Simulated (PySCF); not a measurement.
**CH$_{10}$OSi$_{3}$: excited-state calculation**

System: CH$_{10}$OSi$_{3}$, SMILES CO[SiH2][SiH2][SiH3].
Method: TDDFT PBE0/def2-SVPD, vertical, IEF-PCM acetonitrile (non-equilibrium linear response), core orbitals frozen in the response (PySCF 2.14.0).

The geometry comes from this level: PBE0-D3(BJ)/def2-SVP. It belongs to a series of runs on one base structure; here: solvent acetonitrile.

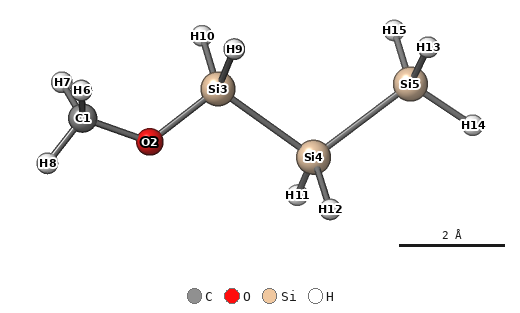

The input geometry (ball-and-stick view, seen at a tilt; atoms are numbered from 1 in the order of the input). Bond lengths as drawn: C–H 1.10 to 1.11 Å, C–O 1.40 Å, H–Si 1.50 Å, O–Si 1.67 Å and Si–Si 2.34 to 2.35 Å.

**Input**
```
{"job": {"kind": "uv", "xc": "PBE0", "basis": "def2-SVPD", "solvent": "acetonitrile", "nstates": 6, "ntriplets": 0}, "charge": 0, "multiplicity": 1}
C     -3.240911    -0.377121     0.052172
O     -1.893976    -0.757569    -0.002294
Si    -0.631281     0.331665    -0.041674
Si     1.357790    -0.875047    -0.268351
Si     3.156780     0.632512    -0.323788
H     -3.476408     0.185139     0.975145
H     -3.530127     0.249883    -0.812048
H     -3.865615    -1.283073     0.038274
H     -0.601647     1.160200     1.209591
H     -0.793960     1.283069    -1.191784
H      1.332565    -1.669302    -1.536535
H      1.529725    -1.807904     0.889311
H      3.210781     1.407540     0.954363
H      4.452809    -0.091038    -0.503812
H      2.981680     1.594011    -1.456228
```

The first line tells a small driver script what to run in PySCF; the rest is the geometry in Å.

Machine: 1 CPU thread, shared host.

Launch command:
```bash
OMP_NUM_THREADS=1 python <driver script> task.json out
```

**Output**
```
coarse grid: 13248 points
cycle   1  E = -986.7936774523  dE = -4.559e-02  |g| = 5.764e-01  |ddm| = 4.243e+00
cycle   2  E = -986.6743651080  dE =  1.193e-01  |g| = 9.717e-01  |ddm| = 1.380e+00
cycle   3  E = -986.8580608288  dE = -1.837e-01  |g| = 4.347e-02  |ddm| = 8.443e-01
cycle   4  E = -986.8584483478  dE = -3.875e-04  |g| = 9.555e-03  |ddm| = 7.814e-02
cycle   5  E = -986.8584718406  dE = -2.349e-05  |g| = 3.319e-03  |ddm| = 2.330e-02
cycle   6  E = -986.8584749859  dE = -3.145e-06  |g| = 5.638e-04  |ddm| = 5.632e-03
final grid: 111920 points
cycle   7  E = -986.9867385278  dE = -1.127e-05  |g| = 7.807e-03  |ddm| = 4.994e-02
cycle   8  E = -986.9867267437  dE =  1.178e-05  |g| = 1.123e-02  |ddm| = 1.527e-02
cycle   9  E = -986.9867503607  dE = -2.362e-05  |g| = 1.065e-03  |ddm| = 8.977e-03
cycle  10  E = -986.9867506225  dE = -2.618e-07  |g| = 6.551e-05  |ddm| = 1.061e-03
cycle  11  E = -986.9867506238  dE = -1.246e-09  |g| = 2.427e-05  |ddm| = 1.972e-04
cycle  12  E = -986.9867506240  dE = -2.062e-10  |g| = 5.406e-06  |ddm| = 6.406e-05
```

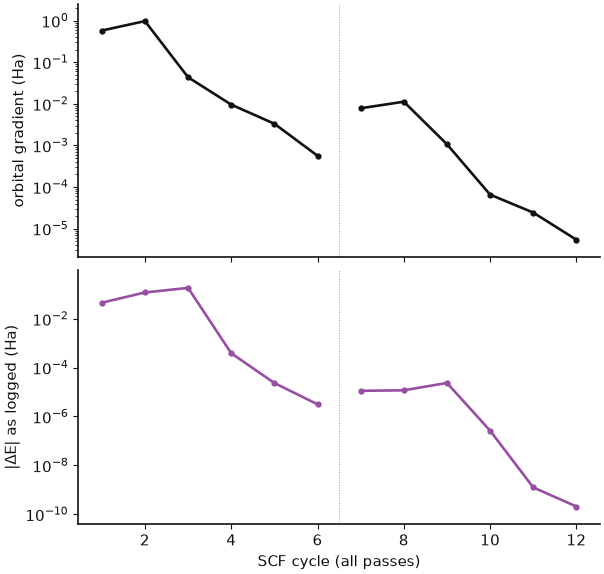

Convergence of the self-consistent field: orbital gradient and size of the energy change against the SCF cycle. The dotted line marks the change from a coarse to the final integration grid. The first 6 cycles use a coarse grid, the final grid takes over at cycle 7, and the field converges after 12 cycles in all.

```
converged SCF energy = -986.9867506240

Static polarisability (au): isotropic 148.075, principal 130.173 141.923 172.129

Singlet excitations
state   eV       nm        f      main configurations
  1   6.2683    197.8   0.05216   H->L 0.89
  2   6.3919    194.0   0.00780   H-1->L 0.91
  3   6.8025    182.3   0.00063   H->L+1 0.96
  4   6.9148    179.3   0.06815   H-2->L 0.86, H->L+2 0.08
  5   7.1879    172.5   0.25271   H->L+2 0.74
  6   7.2003    172.2   0.02859   H->L+3 0.82
```

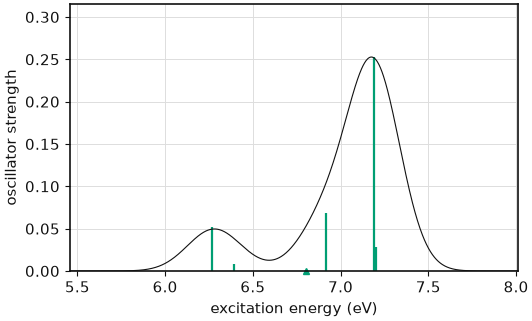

Computed excitations as sticks (degenerate states added up, dark ones marked on the axis), with a Gaussian envelope of 0.35 eV full width at half maximum, scaled to the tallest. Of the 6 states the lowest lies at 6.27 eV (f = 0.052); the strongest line is at 7.19 eV, or 172 nm (f = 0.253).

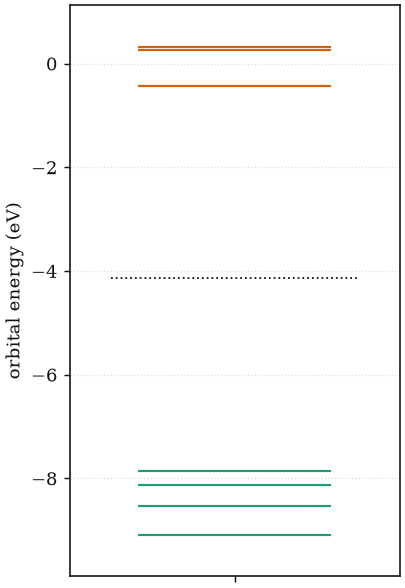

Orbital energies near the frontier; the dotted line parts filled from empty levels, and levels within 0.02 eV of each other stand side by side. Highest filled −7.86 eV, lowest empty −0.42 eV, 7.44 eV apart.

**Key numbers**

| quantity | value |
| --- | --- |
| outcome | converged |
| total energy | −986.986751 hartree |
| HOMO | −7.86 eV |
| LUMO | −0.42 eV |
| dipole moment | 1.23 D |
| mean polarisability | 148.08 a.u. |
| lowest excitation | 6.27 eV |
| wall time | 56 s |
| peak memory | 0.87 GiB |

Hardware used: one thread of Intel Xeon at 2.5 GHz. The machine was shared with other jobs.
